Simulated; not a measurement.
## Deformation potentials of HgC2S2N2 (C2/m) by GW

Aim: how the gap of HgC2S2N2 (C2/m) follows strain, by a semilocal functional, a hybrid and G0W0.

Calculated with an electronic-structure code; a semilocal functional, HSE06 and G0W0, plane waves, PAW.

## 1. Starting point

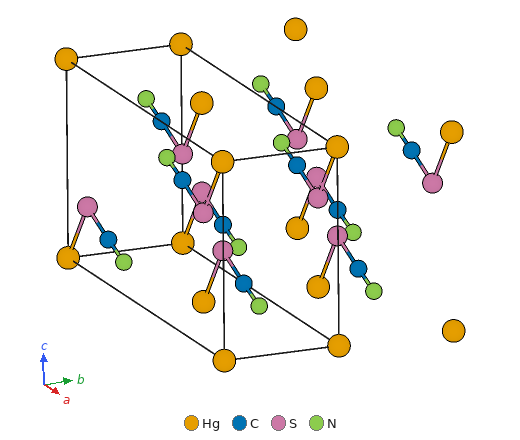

The starting structure, seen slightly off an axis (mercury orange, carbon blue, sulfur pink, nitrogen green). 1×2×1 cells are drawn. This picture shows the conventional cell, with its axes. Bonds to atoms that aren't drawn are left out. Some periodic images of atoms are drawn too.

Structure file:

```
Hg C S N
1.0
     5.43900   -2.02100    0.00000
     5.43900    2.02100    0.00000
    -0.59217    0.00000    6.40770
Hg C S N
1 2 2 2
Direct
  0.00000 0.00000 0.00000
  0.25970 0.25970 0.22610
  0.74030 0.74030 0.77390
  0.12690 0.12690 0.32220
  0.87310 0.87310 0.67780
  0.35800 0.35800 0.16380
  0.64200 0.64200 0.83620
```

The start is a cell from the Crystallography Open Database. Spin-orbit coupling is left out unless a step names it.

## 2. Unstrained: relaxing the ions

Gaps follow bond lengths, so the structure is brought to rest first.

This step: DFT, PBE, plane waves, PAW; PAW set soft_1.

Contents of input.yaml:

```yaml
crystal:
  lattice:
    - [5.439, -2.021, 0.0]
    - [5.439, 2.021, 0.0]
    - [-0.5921680587, 0.0, 6.4076955288]
  atoms:
    - { symbol: Hg, position: [0.0, 0.0, 0.0] }
    - { symbol: C, position: [0.2597, 0.2597, 0.2261] }
    - { symbol: C, position: [0.7403, 0.7403, 0.7739] }
    - { symbol: S, position: [0.1269, 0.1269, 0.3222] }
    - { symbol: S, position: [0.8731, 0.8731, 0.6778] }
    - { symbol: "N", position: [0.358, 0.358, 0.1638] }
    - { symbol: "N", position: [0.642, 0.642, 0.8362] }
kpoints:
  mp_grid: { grid: [6, 6, 4] }
hamiltonian:
  xc: pbe
  pseudopotentials: { kind: paw, paw: { folder: soft_1 } }
scf:
  occupations: { method: fermi_dirac, width: 0.02 }
relax:
  f_tol: 0.02
  max_steps: 60
```

Run with:

```console
$ dft run input.yaml --threads 2 --pin off --max-ram 92160MiB --backend cuda --events-out ev --progress --plain --runs-dir out --devices 1 --max-vram 13GiB
```

Numbers of over 12 decimals in the logs are rounded to 6 here.

Output:

```text
GPUs: using 1 of 1 available (devices: 1).
Engine: dft, x86_64-unknown-linux-gnu
Pseudopotentials: kind: paw
Pseudopotential: Hg, paw, valence charge 20, recommended cutoff 420 eV (normal), soft_1/Hg.paw
Pseudopotential: C, paw, valence charge 4, recommended cutoff 420 eV (normal), soft_1/C.paw
Pseudopotential: S, paw, valence charge 6, recommended cutoff 420 eV (normal), soft_1/S.paw
Pseudopotential: N, paw, valence charge 5, recommended cutoff 420 eV (normal), soft_1/N.paw
Functional definition: PBE
  parameter kappa = 0.804
  parameter beta = 0.066725
  exchange = pbe_x(kappa = kappa, mu = beta*pi^2/3)
  correlation = pbe_c(beta = beta)
device memory: the entry about to start is reckoned to put 3.0 GiB on a device that reports 41.8 GiB free (of which the cap on the GPU budget leaves the run 13.0 GiB)
GPU FFT provider: cuFFT
GPU libraries: cuBLAS 13.8.2, cuFFT 12.4.0, cuSOLVER 12.3.4
Crystal: 7 atoms, lattice volume = 140.870 Å³
Basis set: ecut = 420 eV, 2761 PW (Γ), exchange–correlation on 80×80×90 points (8 copies of the dense FFT grid, shifted against one another)
Bands: 32, of which v1, the nominal top of the filled ones, is band 25 counted from 1 (24 counted from 0)
Symmetry: 4 space group operations
Space group: C2/m (ITA 12), of the structure as read, at distance tolerance 5.2e-5 Å
k-points: 47 of 144
Non-local potential: Hg, projectors of the file, l = 0: 3, l = 1: 2, l = 2: 2, l = 3: 1
Non-local potential: C, projectors of the file, l = 0: 2, l = 1: 2, l = 2: 1
Non-local potential: S, projectors of the file, l = 0: 2, l = 1: 2, l = 2: 1
Non-local potential: N, projectors of the file, l = 0: 2, l = 1: 2, l = 2: 1
PAW form: soft (Blöchl's): semilocal exchange-correlation on the pseudo side does not see the compensation charge
PAW one-centre angular grid: Hg, 590 points (default); XC on 64 Gauss nodes
PAW one-centre angular grid: C, 110 points (default); XC on 64 Gauss nodes
PAW one-centre angular grid: S, 110 points (default); XC on 64 Gauss nodes
PAW one-centre angular grid: N, 110 points (default); XC on 64 Gauss nodes
Initial density: superposition of atomic densities (chi_scale 0.1, normalization cell, long waves kept (reshape's long-wave potential 0.22 eV rms))
Initial wavefunctions: pseudopotential atomic-orbital guess
GPU buffer pool allocated for 72000 grid points (all kernels)
GPU transforms: local potential and band sums: pruned to the plane-wave sphere, on 40×40×45
Functional: x = pbe(κ = 0.804, μ = 0.219515), c = pbe(β = 0.066725)
SCF iter   1: F=—  HF=-16889.581356 eV  |F-HF|=—  |Δ(HF+E_count)|=         —  Δρ=7.47e-2  dr2=7.28e0  ethr=3.10e-3  ⟨swp⟩=6.6  Hψ=7434  notcnv=0
[...]
SCF iter   7: F=—  HF=-16887.261085 eV  |F-HF|=—  |Δ(HF+E_count)|=   2.48e-4  Δρ=7.57e-5  dr2=1.08e-5  ethr=3.53e-7  ⟨swp⟩=2.0  Hψ=2293  notcnv=0  defer=118
SCF iter   8: F=-16887.261100 eV  HF=-16887.261099 eV  |F-HF|=1.12e-6  |Δ(HF+E_count)|=   1.44e-5  Δρ=2.59e-5  dr2=1.24e-6  ethr=2.00e-8  ⟨swp⟩=5.0  Hψ=5645  notcnv=0
SCF 1 converged in 8 iterations: F = -16887.261100 eV  dr2 = 1.24e-6
[...]
relax step   1: F+E_penalty+E_count = -16887.26110046 eV  Δ(F+E_penalty+E_count) = +0.000e0 eV  max|allowed force component| = 1.004e0 eV/Å  Δτ_max = 0.0000 Å  (8 SCF iters, dr2 threshold 1.00e-5 eV, accepted)
[...]
relax step   2: F+E_penalty+E_count = -16887.30903635 eV  Δ(F+E_penalty+E_count) = -4.794e-2 eV  max|allowed force component| = 4.987e-1 eV/Å  Δτ_max = 0.0667 Å  (6 SCF iters, dr2 threshold 6.30e-5 eV, accepted)
[...]
relax step   5: F+E_penalty+E_count = -16887.32101664 eV  Δ(F+E_penalty+E_count) = -2.124e-3 eV  max|allowed force component| = 4.643e-2 eV/Å  Δτ_max = 0.0297 Å  (5 SCF iters, dr2 threshold 2.16e-6 eV, accepted)
[...]
relax step   6: F+E_penalty+E_count = -16887.32108410 eV  Δ(F+E_penalty+E_count) = -6.746e-5 eV  max|allowed force component| = 1.371e-2 eV/Å  Δτ_max = 0.0060 Å  (6 SCF iters, accepted)
SCF converged after 6 iterations
Free energy (F): -16887.321084 eV
Harris-Foulkes:  -16887.321084 eV  (|F-HF|=1.06e-8)
Internal energy: -16887.321084 eV  (E = F + TS)
E sigma→0 (E₀):  -16887.321084 eV
Fermi energy:    4.208488 eV
--- Per-component energies (eV) ---
  E_band       = -707.307528
  E_kinetic    = 1205.379239
  E_local      = -5537.292544  (includes V_loc(G=0)·N_el)
  E_nonlocal   = 274.753330
  E_hartree    = 2274.978726
  E_xc         = -592.439509
  E_vxc        = -669.261257  (∫ρ·V_xc dr)
  E_paw        = -11630.681956  (= ΣΔE_a)
  E_vpaw       = -530.846368  (= ΣTr[D̂ρ^β])
  E_aug_tail   = 0.002217  (compensation charges beyond the density's cutoff)
  E_ewald      = -2882.020586
  E_smearing   = -0.000000  (= −TS)
  E_closure    = -0.000000  (closes the sum)
  Σ components = -16887.321084   (vs F -16887.321084, Δ=0.00e0)
--- Forces (eV/Å), atoms counted from 1 ---
  atom   1  Hg     0.00000000     0.00000000    -0.00000000
  atom   2  C     -0.01371158    -0.00000000    -0.00437216
  atom   3  C      0.01371158     0.00000000     0.00437216
  atom   4  S      0.00152116    -0.00000000     0.00280485
  atom   5  S     -0.00152116     0.00000000    -0.00280485
  atom   6  N      0.01140442     0.00000000     0.00050891
  atom   7  N     -0.01140442    -0.00000000    -0.00050891
  max |Σ_I F_I| component: 0.00e0 eV/Å
--- Relaxed structure (6 steps of the walk, 6 accepted, 0 SCFs on fresh bases) ---
  F+E_penalty+E_count = -16887.32108410 eV   max|allowed force component| = 1.371e-2 eV/Å
  atoms:
    - { symbol: Hg, position: [0, 0, 0] }
    - { symbol: C, position: [0.266151, 0.266151, 0.223341] }
    - { symbol: C, position: [0.733849, 0.733849, 0.776659] }
    - { symbol: S, position: [0.132010, 0.132010, 0.325981] }
    - { symbol: S, position: [0.867990, 0.867990, 0.674019] }
    - { symbol: N, position: [0.363400, 0.363400, 0.156913] }
    - { symbol: N, position: [0.636600, 0.636600, 0.843087] }
```

Wall time 6.1 s (1 × NVIDIA H100 80GB HBM3 (shared by 6 runs) with 2 threads of AMD EPYC 7R13 (Zen 3), shared host); peak memory 0.98 GiB.

Relaxation path:

```
step  energy less that of the first step (eV)  largest force component (eV/Å)
   1                                   0.0000                          1.0043
   2                                  -0.0479                          0.4987
   3                                  -0.0561                          0.1845
   4                                  -0.0578                          0.1255
   5                                  -0.0599                          0.0464
   6                                  -0.0600                          0.0137
```

Forces are held to the 4 operations that the run works with; a distortion that breaks them can't arise in this run.

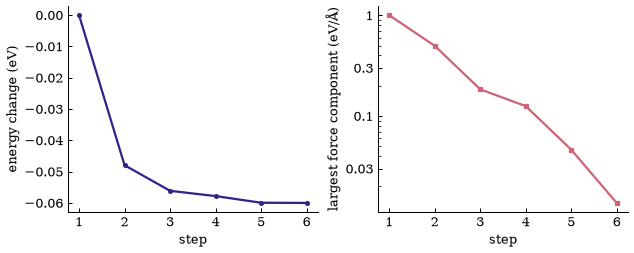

Energy and largest force along the relaxation.

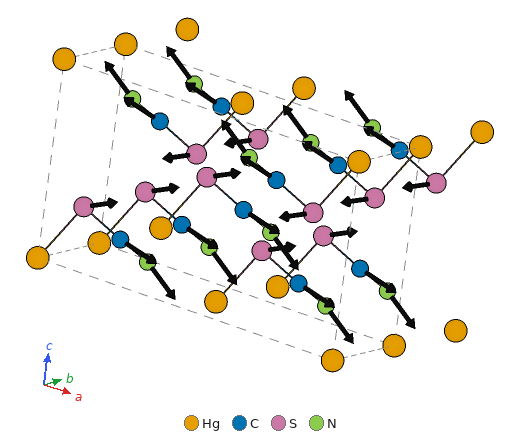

Displacements in the relaxation, exaggerated; the longest in the cell stands for 0.08 Å. Bonds to atoms that aren't drawn are left out. 1×2×1 conventional cells are drawn. Some periodic images of atoms are drawn too.

The atoms that moved most (Å):

```
atom      dx     dy      dz  length
  N6   0.063  0.000  -0.044   0.077
  N7  -0.063  0.000   0.044   0.077
  C2   0.072  0.000  -0.018   0.074
  C3  -0.072  0.000   0.018   0.074
  S4   0.053  0.000   0.024   0.059
  S5  -0.053  0.000  -0.024   0.059
```

Final coordinates:

```
Hg C S N
1.0
     5.43900   -2.02100    0.00000
     5.43900    2.02100    0.00000
    -0.59217    0.00000    6.40770
Hg C S N
1 2 2 2
Direct
  0.00000 0.00000 0.00000
  0.26615 0.26615 0.22334
  0.73385 0.73385 0.77666
  0.13201 0.13201 0.32598
  0.86799 0.86799 0.67402
  0.36340 0.36340 0.15691
  0.63660 0.63660 0.84309
```

## 3. Unstrained: relaxing the ions

input.yaml, the sections that differ from step 2:

```yaml
crystal:
  lattice:
    - [5.439, -2.021, 0.0]
    - [5.439, 2.021, 0.0]
    - [-0.5921680587, 0.0, 6.4076955288]
  atoms:
    - { symbol: Hg, position: [0.0, 0.0, 0.0] }
    - { symbol: C, position: [0.2661513025, 0.2661513025, 0.2233405963] }
    - { symbol: C, position: [0.7338486975, 0.7338486975, 0.7766594037] }
    - { symbol: S, position: [0.1320101513, 0.1320101513, 0.3259806969] }
    - { symbol: S, position: [0.8679898487, 0.8679898487, 0.6740193031] }
    - { symbol: "N", position: [0.3633996325, 0.3633996325, 0.1569129335] }
    - { symbol: "N", position: [0.6366003675, 0.6366003675, 0.8430870665] }
relax:
  f_tol: 0.01
# kpoints, hamiltonian, scf: as in step 2
```

Output:

```text
GPUs: using 1 of 1 available (devices: 1).
[...]
GPU FFT provider: cuFFT
GPU libraries: cuBLAS 13.8.2, cuFFT 12.4.0, cuSOLVER 12.3.4
Crystal: 7 atoms, lattice volume = 140.870 Å³
Basis set: ecut = 420 eV, 2761 PW (Γ), exchange–correlation on 80×80×90 points (8 copies of the dense FFT grid, shifted against one another)
Bands: 32, of which v1, the nominal top of the filled ones, is band 25 counted from 1 (24 counted from 0)
Symmetry: 4 space group operations
[...]
k-points: 47 of 144
[...]
GPU buffer pool allocated for 72000 grid points (all kernels)
[...]
SCF iter   1: F=—  HF=-16889.567879 eV  |F-HF|=—  |Δ(HF+E_count)|=         —  Δρ=7.43e-2  dr2=7.17e0  ethr=3.10e-3  ⟨swp⟩=6.4  Hψ=7357  notcnv=0
[...]
SCF iter   8: F=-16887.321084 eV  HF=-16887.321083 eV  |F-HF|=1.14e-6  |Δ(HF+E_count)|=   1.56e-5  Δρ=2.22e-5  dr2=9.28e-7  ethr=5.00e-9  ⟨swp⟩=5.0  Hψ=5851  notcnv=0
SCF 1 converged in 8 iterations: F = -16887.321084 eV  dr2 = 9.28e-7
[...]
relax step   1: F+E_penalty+E_count = -16887.32108372 eV  Δ(F+E_penalty+E_count) = +0.000e0 eV  max|allowed force component| = 1.407e-2 eV/Å  Δτ_max = 0.0000 Å  (8 SCF iters, dr2 threshold 2.50e-6 eV, accepted)
[...]
GPU FFT provider: cuFFT
GPU libraries: cuBLAS 13.8.2, cuFFT 12.4.0, cuSOLVER 12.3.4
[...]
GPU buffer pool allocated for 72000 grid points (all kernels)
[...]
SCF 2 converged in 5 iterations: F = -16887.321086 eV  dr2 = 1.74e-8
relax step   2: F+E_penalty+E_count = -16887.32108621 eV  Δ(F+E_penalty+E_count) = -2.493e-6 eV  max|allowed force component| = 4.893e-3 eV/Å  Δτ_max = 0.0018 Å  (5 SCF iters, accepted)
SCF converged after 5 iterations
Free energy (F): -16887.321086 eV
[...]
Internal energy: -16887.321086 eV  (E = F + TS)
E sigma→0 (E₀):  -16887.321086 eV
Fermi energy:    4.209944 eV
[...]
--- Forces (eV/Å), atoms counted from 1 ---
  atom   1  Hg     0.00000000     0.00000000     0.00000000
  atom   2  C     -0.00270570    -0.00000000    -0.00471884
  atom   3  C      0.00270570     0.00000000     0.00471884
  atom   4  S      0.00209194    -0.00000000     0.00219902
  atom   5  S     -0.00209194     0.00000000    -0.00219902
  atom   6  N      0.00190040     0.00000000     0.00489344
  atom   7  N     -0.00190040    -0.00000000    -0.00489344
  max |Σ_I F_I| component: 0.00e0 eV/Å
--- Relaxed structure (2 steps of the walk, 2 accepted, 0 SCFs on fresh bases) ---
  F+E_penalty+E_count = -16887.32108621 eV   max|allowed force component| = 4.893e-3 eV/Å
  atoms:
    - { symbol: Hg, position: [0, 0, 0.0] }
    - { symbol: C, position: [0.266083, 0.266083, 0.223156] }
    - { symbol: C, position: [0.733917, 0.733917, 0.776844] }
    - { symbol: S, position: [0.131998, 0.131998, 0.325976] }
    - { symbol: S, position: [0.868002, 0.868002, 0.674024] }
    - { symbol: N, position: [0.363320, 0.363320, 0.156652] }
    - { symbol: N, position: [0.636680, 0.636680, 0.843348] }
```

Wall time 3.6 s (1 × NVIDIA H100 80GB HBM3 (shared by 6 runs) with 2 threads); peak memory 0.98 GiB.

Hardly anything moved in the relaxation; the energy changed by under 0.2 meV an atom.

## 4. Unstrained: PBE

Contents of input.yaml:

```yaml
crystal:
  lattice:
    - [5.439, -2.021, 0.0]
    - [5.439, 2.021, 0.0]
    - [-0.5921680587, 0.0, 6.4076955288]
  atoms:
    - { symbol: Hg, position: [0.0, 0.0, 0.0] }
    - { symbol: C, position: [0.2660832105, 0.2660832105, 0.2231555379] }
    - { symbol: C, position: [0.7339167895, 0.7339167895, 0.7768444621] }
    - { symbol: S, position: [0.1319981946, 0.1319981946, 0.3259757597] }
    - { symbol: S, position: [0.8680018054, 0.8680018054, 0.6740242403] }
    - { symbol: "N", position: [0.3633201476, 0.3633201476, 0.1566524525] }
    - { symbol: "N", position: [0.6366798524, 0.6366798524, 0.8433475475] }
kpoints:
  mp_grid: { grid: [6, 6, 4] }
  band_path:
    path:
      - [0.0, 0.0, 0.0]
      - [-0.28481191, 0.28481191, 0.0]
      - [-0.71518809, -0.28481191, 0.0]
      - [-0.5, -0.5, 0.0]
      - [-0.5, -0.5, 0.5]
      - [-0.72060342, -0.27939658, 0.5]
      - [-0.27939658, 0.27939658, 0.5]
      - [0.0, 0.0, 0.5]
    npoints: 1
hamiltonian:
  xc: pbe
  pseudopotentials: { kind: paw, paw: { folder: soft_1 } }
scf:
  occupations: { method: fermi_dirac, width: 0.02 }
  n_extra_bands: 6
output:
  eigenvalues: true
  forces: true
  stress: true
```

Output:

```text
[...]
GPUs: using 1 of 1 available (devices: 1).
[...]
GPU FFT provider: cuFFT
GPU libraries: cuBLAS 13.8.2, cuFFT 12.4.0, cuSOLVER 12.3.4
Crystal: 7 atoms, lattice volume = 140.870 Å³
Basis set: ecut = 420 eV, 2761 PW (Γ), exchange–correlation on 80×80×90 points (8 copies of the dense FFT grid, shifted against one another)
Bands: 31, of which v1, the nominal top of the filled ones, is band 25 counted from 1 (24 counted from 0)
Symmetry: 4 space group operations
[...]
k-points: 47 of 144
[...]
GPU buffer pool allocated for 72000 grid points (all kernels)
[...]
SCF iter   1: F=—  HF=-16889.566445 eV  |F-HF|=—  |Δ(HF+E_count)|=         —  Δρ=7.42e-2  dr2=7.18e0  ethr=3.10e-3  ⟨swp⟩=7.2  Hψ=7448  notcnv=0
[...]
SCF iter   9: F=-16887.321086 eV  HF=-16887.321086 eV  |F-HF|=3.31e-8  |Δ(HF+E_count)|=   1.44e-6  Δρ=3.99e-6  dr2=2.85e-8  ethr=2.00e-10  ⟨swp⟩=13.5  Hψ=8313  notcnv=0
SCF 1 converged in 9 iterations: F = -16887.321086 eV  dr2 = 2.85e-8
[...]
NSCF: frozen V_eff on 8 k-points
SCF converged after 9 iterations
Free energy (F): -16887.321086 eV
[...]
Internal energy: -16887.321086 eV  (E = F + TS)
E sigma→0 (E₀):  -16887.321086 eV
Fermi energy:    4.209970 eV
[...]
--- Forces (eV/Å), atoms counted from 1 ---
  atom   1  Hg    -0.00000000     0.00000000     0.00000000
  atom   2  C     -0.00263130    -0.00000000    -0.00476237
  atom   3  C      0.00263130     0.00000000     0.00476237
  atom   4  S      0.00203651    -0.00000000     0.00219529
  atom   5  S     -0.00203651     0.00000000    -0.00219529
  atom   6  N      0.00186651     0.00000000     0.00489534
  atom   7  N     -0.00186651    -0.00000000    -0.00489534
  max |Σ_I F_I| component: 8.67e-19 eV/Å
--- Stress (GPa, compression-positive) ---
        1.319136      -0.000000      -0.028541
       -0.000000       1.406575       0.000000
       -0.028544       0.000000       1.442207
  P = ⅓ Tr σ = 1.3893 GPa (13.893 kbar)
--- Band table (eV; the first three rows and the last of 47) ---
  k-point 0: bands = [... 21 lower, 1.2393, 2.1130, 2.3346, 2.9713, 5.3134, 7.2753, 7.5183, 8.3290, ... 2 higher]
  k-point 1: bands = [... 21 lower, 1.3583, 2.0808, 2.3316, 2.9779, 5.7085, 7.4609, 7.5713, 8.4255, ... 2 higher]
  k-point 2: bands = [... 21 lower, 1.4885, 2.0302, 2.3294, 2.9834, 6.1458, 7.4459, 7.9493, 8.5662, ... 2 higher]
  k-point 46: bands = [... 21 lower, 1.8124, 1.9056, 2.9633, 2.9817, 5.9593, 7.7092, 7.8333, 8.2024, ... 2 higher]
```

The job ended after 5.3 s (1 × NVIDIA H100 80GB HBM3 (shared by 6 runs) with 2 threads; peak memory 0.96 GiB; 5.3 s of CPU time).

In the SCF lines HF is the Harris–Foulkes energy and dr2 the Hartree energy of the density residual, in eV; the loop may stop once dr2 is under the threshold and the program's other checks hold. Hψ counts applications of the Hamiltonian.

This step gave:

```
pressure             : 1.389 GPa
gap                  : 2.213 eV
valence top at       : Y_2
conduction bottom at : Γ
least direct gap     : 2.342 eV
```

The gap is indirect, with the least direct gap 0.13 eV higher.

## 5. Unstrained: G0W0

Now the one-shot GW correction: screening in the RPA, then the self-energy of the levels asked for. This step takes PAW set soft_1 files.

This step: G0W0 on PBE, plane waves, PAW; PAW set soft_1.

input.yaml, the sections that differ from step 4:

```yaml
kpoints:
  mp_grid: { grid: [4, 4, 2] }
scf:
  occupations: { method: fixed }
gw:
  n_empty_bands: 529
  ecut_chi: 140
  qp_bands: [v2, c2]
  qp_kpoints: band_edges
  screening: { model: contour_deformation }
# crystal, hamiltonian: as in step 4
# output: removed
```

Output:

```text
GPUs: using 1 of 1 available (devices: 1).
[...]
GPU FFT provider: cuFFT
GPU libraries: cuBLAS 13.8.2, cuFFT 12.4.0, cuSOLVER 12.3.4
Crystal: 7 atoms, lattice volume = 140.870 Å³
Basis set: ecut = 420 eV, 2761 PW (Γ)
Bands: 32, of which v1, the nominal top of the filled ones, is band 25 counted from 1 (24 counted from 0)
Symmetry: 4 space group operations
[...]
k-points: 14 of 32
[...]
GPU buffer pool allocated for 72000 grid points (all kernels)
[...]
SCF iter   1: F=—  HF=-16889.567948 eV  |F-HF|=—  |Δ(HF+E_count)|=         —  Δρ=7.42e-2  dr2=7.20e0  ethr=3.10e-3  ⟨swp⟩=5.0  Hψ=1904  notcnv=0  defer=57
[...]
SCF iter   9: F=-16887.320492 eV  HF=-16887.320492 eV  |F-HF|=1.08e-9  |Δ(HF+E_count)|=   1.20e-6  Δρ=6.19e-6  dr2=6.12e-8  ethr=2.00e-10  ⟨swp⟩=11.4  Hψ=1963  notcnv=0
SCF 1 converged in 9 iterations: F = -16887.320492 eV  dr2 = 6.12e-8
[...]
0    24      2.3348   -18.3544     2.2542   -15.0056  0.7415     1.2080     1.2401  root
     0    25      2.9715   -19.8062     2.1376   -16.5880  0.7510     1.8668     1.8909  root
     0    26      5.3135   -10.9397    -3.5953   -15.2682  0.7901     6.0529     6.0467  root
     0    27      7.2755    -8.3474    -3.9837   -13.2637  0.7764     8.2233     8.2081  root
     1    24      2.3296   -18.5404     2.2568   -15.2068  0.7410     1.2220     1.2527  root
     1    25      2.9835   -19.6589     2.1368   -16.4249  0.7518     1.8613     1.8863  root
     1    26      6.1459   -11.8167    -3.9605   -16.6813  0.7758     7.0629     7.0499  root
     1    27      7.4461    -7.2609    -4.2220   -12.3393  0.7823     8.3156     8.3024  root
[...]
13    24      2.9634   -18.9209     2.0526   -15.7924  0.7492     1.8635     1.8875  root
    13    25      2.9819   -19.8516     2.1080   -16.6764  0.7516     1.8917     1.9147  root
    13    26      5.9594   -11.3745    -3.8044   -16.0149  0.7819     6.8051     6.7954  root
    13    27      7.7094    -8.7138    -4.3789   -14.2114  0.7579     8.8573     8.8282  root
[key lines of the parts left out:]
SCF converged after 9 iterations
Free energy (F): -16887.320492 eV
Fermi energy:    3.100625 eV
```

Wall time 38 s (1 × NVIDIA H100 80GB HBM3 (shared by 6 runs) with 2 threads); peak memory 2 GiB.

This step gave:

```yaml
bands_summed: 554
rpa_eps_infinity_on_this_mesh_eigenvalues: 2.604, 3.234, 5.158
plane_waves_in_the_screening_matrix: 521
q_points_in_the_mesh: 32
g0w0_gap_on_the_mesh: 4.016 eV
k_of_the_valence_top: -0.5, -0.5, 0
k_of_the_conduction_bottom: 0, 0, 0
starting_gap_on_the_mesh: 2.213 eV
z_at_the_valence_top: 0.7534
z_at_the_conduction_bottom: 0.7901
least_direct_g0w0_gap_on_the_computed_points: 4.156 eV
```

The gap on the mesh goes from 2.21 eV to 4.02 eV, a correction of +1.80 eV. Between the two edge states, bare exchange in place of the xc potential would open the gap by 7.45 eV, and correlation takes back 5.65 eV.

(Part 1 of 5 ends here.)

[Paths, hosts, dates, memory and timing lines, banners, echoed tables and standing remarks are left out of the program output.]

[Logs are printed without paths, hosts, clocks, repeated set-up lines and the standing remarks that a program may print on its own settings, such as how far it seeks lower states.]

[Runs of the session that timed out or met a known fault of the program may be left out.]

[Cells called generated may have been cut or substituted from an entry of the Crystallography Open Database or the Materials Project.]

[Hosts, paths, dates, database ids (printed as entryN), source tags and the programs' standing remarks are cut or masked in the printed files.]
